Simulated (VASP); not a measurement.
**XPS shifts in Zr16Br**

Aim: how the core levels of Zr16Br differ from atom to atom, with and without the screening of the hole.

Main program and level: VASP 6.6.1; PBEsol; plane waves and PAW (Br, Zr_sv), in the first sound run; inputs show where later runs differ.

## 1. The starting structure

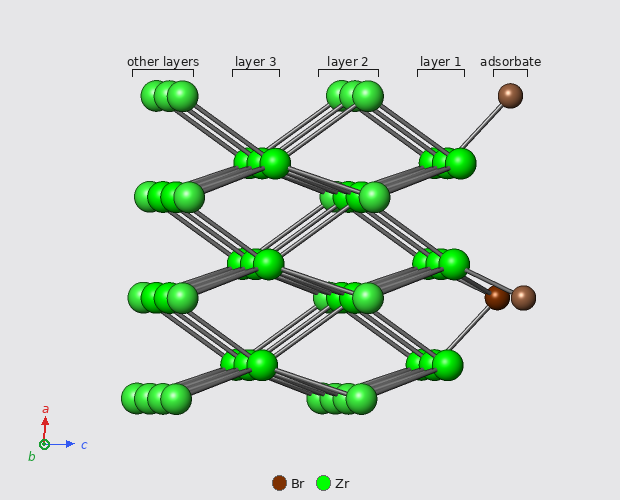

The starting structure, seen from the side, with the c axis across the page (bromine brown, zirconium green). Some periodic images of atoms are drawn too.

The cell holds 17 atoms: 1 Br and 16 Zr. Cell: a = 6.460 Å, b = 6.460 Å, c = 24.505 Å, α = 90.0°, β = 90.0°, γ = 60.0°. It derives from Zr. Adsorbate: added Br, site hcp, coverage in monolayers 0.25, cell 2x2, faces one. Regions: adsorbate, 1 atom (1 Br); layer 1, 4 atoms (4 Zr); layer 2, 4 atoms (4 Zr); layer 3, 4 atoms (4 Zr); other layers, 4 atoms (4 Zr). Vacuum lies along c.

## 2. Relaxation

The free atoms are relaxed first inside the given cell, which is kept (ISIF = 0), since local probes depend on the positions.

Contents of INCAR:

```
SYSTEM = Zr16Br
PREC = Normal
ENCUT = 330
EDIFF = 1E-05
NELM = 100
ISMEAR = 0
SIGMA = 0.1
LREAL = Auto
ALGO = Fast
GGA = PS
NBANDS = 123
LASPH = .TRUE.
LWAVE = .FALSE.
LCHARG = .FALSE.
NCORE = 8
IBRION = 2
NSW = 50
ISIF = 0
EDIFFG = -0.05
```

Contents of POSCAR:

```
Zr16Br
1.0
    6.4600000000      0.0000000000      0.0000000000
    3.2300000000      5.5945241084      0.0000000000
    0.0000000000      0.0000000000     24.5050000000
Br Zr
1 16
Selective dynamics
Direct
    0.3340691280      0.3333333330      0.6939400120  T T T
    0.0000000000      0.0000000000      0.6225260150  T T T
    0.5000000000      0.0000000000      0.6225260150  T T T
    0.0000000000      0.5000000000      0.6225260150  T T T
    0.5000000000      0.5000000000      0.6225260150  T T T
    0.8333333330      0.3333333330      0.5170373390  T T T
    0.3333333330      0.3333333330      0.5170373390  T T T
    0.8333333330      0.8333333330      0.5170373390  T T T
    0.3333333330      0.8333333330      0.5170373390  T T T
    0.0000000000      0.0000000000      0.4115486640  F F F
    0.5000000000      0.0000000000      0.4115486640  F F F
    0.0000000000      0.5000000000      0.4115486640  F F F
    0.5000000000      0.5000000000      0.4115486640  F F F
    0.8333333330      0.3333333330      0.3060599880  F F F
    0.3333333330      0.3333333330      0.3060599880  F F F
    0.8333333330      0.8333333330      0.3060599880  F F F
    0.3333333330      0.8333333330      0.3060599880  F F F
```

Contents of KPOINTS:

```
Automatic mesh
0
Gamma
3 3 1
0 0 0
```

The projector-augmented-wave data sets are Br and Zr_sv (PBE family, release 64).

On the command line:

```console
$ mpirun -np 8 vasp_std
```

The program printed:

```text
[banner, memory and clock lines left out]
running    8 mpi-ranks, on    1 nodes
 distrk:  each k-point on    8 cores,    1 groups
 distr:  one band on    8 cores,    1 groups

 POSCAR found type information on POSCAR BrZr
 POSCAR found :  2 types and      17 ions
|                                                                             |
|           W    W    AA    RRRRR   N    N  II  N    N   GGGG   !!!           |
|           W    W   A  A   R    R  NN   N  II  NN   N  G    G  !!!           |
|           W    W  A    A  R    R  N N  N  II  N N  N  G       !!!           |
|           W WW W  AAAAAA  RRRRR   N  N N  II  N  N N  G  GGG   !            |
|           WW  WW  A    A  R   R   N   NN  II  N   NN  G    G                |
|           W    W  A    A  R    R  N    N  II  N    N   GGGG   !!!           |
|                                                                             |
|     For optimal performance we recommend to set                             |
|       NCORE = 2 up to number-of-cores-per-socket                            |
|     NCORE specifies how many cores store one orbital (NPAR=cpu/NCORE).      |
|     This setting can greatly improve the performance of VASP for DFT.       |
|     The default, NCORE=1 might be grossly inefficient on modern             |
|     multi-core architectures or massively parallel machines. Do your        |
|     Unfortunately you need to use the default for GW and RPA                |
|     calculations (for HF NCORE is supported but not extensively tested      |
|     yet).                                                                   |
|                                                                             |

|                                                                             |
|               ----> ADVICE to this user running VASP <----                  |
|                                                                             |
|     You enforced a specific xc type in the INCAR file but a different       |
|     [... a line on the potential file left out ...]
|     I HOPE YOU KNOW WHAT YOU ARE DOING!                                     |
|                                                                             |

 LDA part: xc-table for (Slater+PW92), standard interpolation
 POSCAR, INCAR and KPOINTS ok, starting setup
 FFT: planning ... GRIDC
 FFT: planning ... GRID_SOFT
 FFT: planning ... GRID
 WAVECAR not read
 entering main loop
       N       E                     dE             d eps       ncg     rms          rms(c)
DAV:   1     0.154291377996E+04    0.15429E+04   -0.86517E+04  1574   0.105E+03
DAV:   2     0.373195868278E+02   -0.15056E+04   -0.14644E+04  1405   0.363E+02
DAV:   3    -0.124217230634E+03   -0.16154E+03   -0.15699E+03  1956   0.750E+01
DAV:   4    -0.150649250403E+03   -0.26432E+02   -0.26125E+02  2060   0.302E+01
DAV:   5    -0.155030451770E+03   -0.43812E+01   -0.43727E+01  1892   0.918E+00    0.426E+01
RMM:   6    -0.173638861689E+03   -0.18608E+02   -0.11191E+02  1474   0.143E+01    0.224E+01
RMM:   7    -0.160272065735E+03    0.13367E+02   -0.60548E+01  1441   0.117E+01    0.196E+01
RMM:   8    -0.164767481808E+03   -0.44954E+01   -0.19087E+01  1560   0.679E+00    0.201E+01
RMM:   9    -0.141264838875E+03    0.23503E+02   -0.43827E+00  1649   0.334E+00    0.567E+00
RMM:  10    -0.141135859140E+03    0.12898E+00   -0.14098E+00  1715   0.197E+00    0.237E+00
RMM:  11    -0.141323199357E+03   -0.18734E+00   -0.87005E-01  1801   0.136E+00    0.236E+00
RMM:  12    -0.141158532535E+03    0.16467E+00   -0.33128E-01  1762   0.972E-01    0.773E-01
RMM:  13    -0.141162767536E+03   -0.42350E-02   -0.14222E-01  1909   0.617E-01    0.378E-01
WARNING in EDDRMM: call to ZHEGV failed, returncode =   6  3     70
RMM:  14    -0.141166368827E+03   -0.36013E-02   -0.62063E-02  2001   0.370E-01    0.233E-01
RMM:  15    -0.141169540567E+03   -0.31717E-02   -0.32567E-02  2090   0.240E-01    0.116E-01
RMM:  16    -0.141172702008E+03   -0.31614E-02   -0.18814E-02  2026   0.179E-01    0.750E-02
RMM:  17    -0.141174416241E+03   -0.17142E-02   -0.11190E-02  2094   0.133E-01    0.442E-02
RMM:  18    -0.141175441616E+03   -0.10254E-02   -0.63086E-03  1958   0.102E-01    0.222E-02
RMM:  19    -0.141176030890E+03   -0.58927E-03   -0.40366E-03  1899   0.795E-02    0.151E-02
WARNING in EDDRMM: call to ZHEGV failed, returncode =   8  4     39
RMM:  20    -0.141176402849E+03   -0.37196E-03   -0.24499E-03  1837   0.630E-02    0.107E-02
WARNING in EDDRMM: call to ZHEGV failed, returncode =   6  3    102
RMM:  21    -0.141176639296E+03   -0.23645E-03   -0.15143E-03  1718   0.499E-02    0.797E-03
WARNING in EDDRMM: call to ZHEGV failed, returncode =   8  4     40
WARNING in EDDRMM: call to ZHEGV failed, returncode =   6  3     23
RMM:  22    -0.141176802921E+03   -0.16363E-03   -0.10189E-03  1641   0.395E-02    0.535E-03
RMM:  23    -0.141176904924E+03   -0.10200E-03   -0.60552E-04  1500   0.314E-02    0.386E-03
RMM:  24    -0.141176991471E+03   -0.86547E-04   -0.41190E-04  1397   0.256E-02    0.282E-03
RMM:  25    -0.141177086831E+03   -0.95360E-04   -0.25968E-04  1339   0.214E-02    0.205E-03
RMM:  26    -0.141177139890E+03   -0.53059E-04   -0.17994E-04  1187   0.173E-02    0.116E-03
RMM:  27    -0.141177168000E+03   -0.28110E-04   -0.11465E-04  1146   0.145E-02    0.107E-03
WARNING in EDDRMM: call to ZHEGV failed, returncode =   8  4    100
RMM:  28    -0.141177181789E+03   -0.13789E-04   -0.75167E-05   974   0.122E-02    0.116E-03
RMM:  29    -0.141177186007E+03   -0.42179E-05   -0.52006E-05   942   0.109E-02
   1 F= -.14117719E+03 E0= -.14108737E+03  d E =-.141177E+03
 curvature:   0.00 expect dE= 0.000E+00 dE for cont linesearch  0.000E+00
 trial: gam= 0.00000 g(F)=  0.881E+00 g(S)=  0.000E+00 ort = 0.000E+00 (trialstep = 0.100E+01)
 search vector abs. value=  0.881E+00
 bond charge predicted
       N       E                     dE             d eps       ncg     rms          rms(c)
DAV:   1    -0.141256693393E+03   -0.79512E-01   -0.15232E+02  1230   0.375E+01    0.280E+00
RMM:   2    -0.141634358877E+03   -0.37767E+00   -0.42345E+00  1343   0.563E+00    0.157E+00
RMM:   3    -0.141945093207E+03   -0.31073E+00   -0.84562E-01  1703   0.193E+00    0.276E+00
RMM:   4    -0.141736617889E+03    0.20848E+00   -0.21938E-01  2027   0.843E-01    0.140E+00
RMM:   5    -0.141718299994E+03    0.18318E-01   -0.12072E-01  2021   0.541E-01    0.107E+00
RMM:   6    -0.141704956062E+03    0.13344E-01   -0.64786E-02  2008   0.451E-01    0.631E-01
RMM:   7    -0.141696773608E+03    0.81825E-02   -0.29235E-02  1975   0.354E-01    0.216E-01
RMM:   8    -0.141696992478E+03   -0.21887E-03   -0.90691E-03  2056   0.202E-01    0.114E-01
RMM:   9    -0.141697493614E+03   -0.50114E-03   -0.51225E-03  2039   0.145E-01    0.623E-02
RMM:  10    -0.141697776723E+03   -0.28311E-03   -0.30106E-03  1992   0.116E-01    0.266E-02
RMM:  11    -0.141698024738E+03   -0.24802E-03   -0.19549E-03  1926   0.900E-02    0.169E-02
WARNING in EDDRMM: call to ZHEGV failed, returncode =   6  3     45
RMM:  12    -0.141698196448E+03   -0.17171E-03   -0.12644E-03  1887   0.718E-02    0.126E-02
RMM:  13    -0.141698327439E+03   -0.13099E-03   -0.76208E-04  1825   0.578E-02    0.633E-03
WARNING in EDDRMM: call to ZHEGV failed, returncode =   6  3     24
RMM:  14    -0.141698400162E+03   -0.72723E-04   -0.52599E-04  1702   0.465E-02    0.519E-03
WARNING in EDDRMM: call to ZHEGV failed, returncode =   6  3     99
WARNING in EDDRMM: call to ZHEGV failed, returncode =   8  4     20
RMM:  15    -0.141698452625E+03   -0.52463E-04   -0.33909E-04  1605   0.379E-02    0.356E-03
RMM:  16    -0.141698489963E+03   -0.37338E-04   -0.23146E-04  1501   0.311E-02    0.235E-03
RMM:  17    -0.141698515106E+03   -0.25142E-04   -0.15212E-04  1456   0.259E-02    0.146E-03
RMM:  18    -0.141698531231E+03   -0.16125E-04   -0.10374E-04  1331   0.214E-02    0.108E-03
WARNING in EDDRMM: call to ZHEGV failed, returncode =   6  3     70
RMM:  19    -0.141698541605E+03   -0.10375E-04   -0.75007E-05  1284   0.181E-02    0.679E-04
RMM:  20    -0.141698547636E+03   -0.60302E-05   -0.48035E-05  1205   0.153E-02
   2 F= -.14169855E+03 E0= -.14160803E+03  d E =-.521362E+00
[...]
WARNING in EDDRMM: call to ZHEGV failed, returncode =   8  4     20
[...]
WARNING in EDDRMM: call to ZHEGV failed, returncode =   8  4     65
[...]
WARNING in EDDRMM: call to ZHEGV failed, returncode =   6  3     18
WARNING in EDDRMM: call to ZHEGV failed, returncode =   8  4     33
[... from here on, the cycles between the ionic steps are left out ...]
   3 F= -.14174329E+03 E0= -.14165368E+03  d E =-.566105E+00
[...]
WARNING in EDDRMM: call to ZHEGV failed, returncode =   6  3     92
   4 F= -.14174465E+03 E0= -.14165488E+03  d E =-.567463E+00
[...]
WARNING in EDDRMM: call to ZHEGV failed, returncode =   6  3     32
[...]
WARNING in EDDRMM: call to ZHEGV failed, returncode =   8  4     17
WARNING in EDDRMM: call to ZHEGV failed, returncode =   8  4     18
WARNING in EDDRMM: call to ZHEGV failed, returncode =   8  4     55
[...]
WARNING in EDDRMM: call to ZHEGV failed, returncode =   6  3     34
   5 F= -.14178634E+03 E0= -.14169648E+03  d E =-.416885E-01
[...]
WARNING in EDDRMM: call to ZHEGV failed, returncode =   8  4     65
[...]
WARNING in EDDRMM: call to ZHEGV failed, returncode =   6  3     30
WARNING in EDDRMM: call to ZHEGV failed, returncode =   8  4     50
[...]
WARNING in EDDRMM: call to ZHEGV failed, returncode =   8  4     66
[...]
WARNING in EDDRMM: call to ZHEGV failed, returncode =   8  4     59
   6 F= -.14182021E+03 E0= -.14173018E+03  d E =-.755613E-01
   7 F= -.14182241E+03 E0= -.14173241E+03  d E =-.777626E-01
[...]
WARNING in EDDRMM: call to ZHEGV failed, returncode =   6  3     57
[...]
WARNING in EDDRMM: call to ZHEGV failed, returncode =   8  4     58
[...]
WARNING in EDDRMM: call to ZHEGV failed, returncode =   6  3    100
   8 F= -.14184931E+03 E0= -.14175982E+03  d E =-.269027E-01
[...]
WARNING in EDDRMM: call to ZHEGV failed, returncode =   8  4     40
[...]
WARNING in EDDRMM: call to ZHEGV failed, returncode =   6  3     28
WARNING in EDDRMM: call to ZHEGV failed, returncode =   8  4     58
[...]
WARNING in EDDRMM: call to ZHEGV failed, returncode =   6  3     60
[...]
WARNING in EDDRMM: call to ZHEGV failed, returncode =   6  3     33
   9 F= -.14188563E+03 E0= -.14180073E+03  d E =-.632183E-01
[...]
WARNING in EDDRMM: call to ZHEGV failed, returncode =   8  4     76
  10 F= -.14189812E+03 E0= -.14181364E+03  d E =-.124896E-01
  11 F= -.14189869E+03 E0= -.14181411E+03  d E =-.130644E-01
 curvature:  -1.99 expect dE=-0.521E-02 dE for cont linesearch -0.291E-05
 trial: gam=-0.01132 g(F)=  0.262E-02 g(S)=  0.000E+00 ort =-0.191E-03 (trialstep = 0.236E+01)
 search vector abs. value=  0.262E-02
 bond charge predicted
       N       E                     dE             d eps       ncg     rms          rms(c)
DAV:   1    -0.141895047259E+03    0.36556E-02   -0.36837E+00  1300   0.664E+00    0.330E-01
RMM:   2    -0.141908392401E+03   -0.13345E-01   -0.66231E-02  1327   0.869E-01    0.480E-01
RMM:   3    -0.141904958513E+03    0.34339E-02   -0.13813E-02  1777   0.261E-01    0.350E-01
RMM:   4    -0.141901571791E+03    0.33867E-02   -0.56969E-03  1896   0.136E-01    0.160E-01
RMM:   5    -0.141901134340E+03    0.43745E-03   -0.21740E-03  1944   0.816E-02    0.102E-01
RMM:   6    -0.141900934866E+03    0.19947E-03   -0.79815E-04  1864   0.572E-02    0.485E-02
RMM:   7    -0.141900953643E+03   -0.18777E-04   -0.34616E-04  1790   0.385E-02    0.159E-02
WARNING in EDDRMM: call to ZHEGV failed, returncode =   6  3     97
WARNING in EDDRMM: call to ZHEGV failed, returncode =   8  4     59
RMM:   8    -0.141900968005E+03   -0.14362E-04   -0.21653E-04  1597   0.284E-02    0.815E-03
WARNING in EDDRMM: call to ZHEGV failed, returncode =   8  4     45
RMM:   9    -0.141900981256E+03   -0.13251E-04   -0.15353E-04  1321   0.213E-02    0.336E-03
RMM:  10    -0.141900986953E+03   -0.56972E-05   -0.71411E-05  1181   0.163E-02
  12 F= -.14190099E+03 E0= -.14181562E+03  d E =-.229226E-02
 trial-energy change:   -0.002292  1 .order   -0.002502   -0.006175    0.001172
 step:   1.9212(harm=  1.9820)  dis= 0.00760  next Energy=  -141.901097 (dE=-0.240E-02)
 reached required accuracy - stopping structural energy minimisation
```

Run time: 3.6 min. Hardware: 8 MPI ranks of AMD EPYC 9R45, shared host; peak memory 1.1 GiB; 29 min of CPU time.

Lines that name or quote the potential files are left out of all logs, and their timing lines are given in words.

[end of part 1 of 4]

[Lines on the potential files, build, host, timing and source positions are cut from VASP's logs without a mark.]

[Logs are printed without paths, hosts, clocks, repeated set-up lines and the standing remarks that a program may print on its own settings, such as how far it seeks lower states.]

[Hosts, paths, dates, database ids (printed as entryN), source tags and the programs' standing remarks are cut or masked in the printed files.]
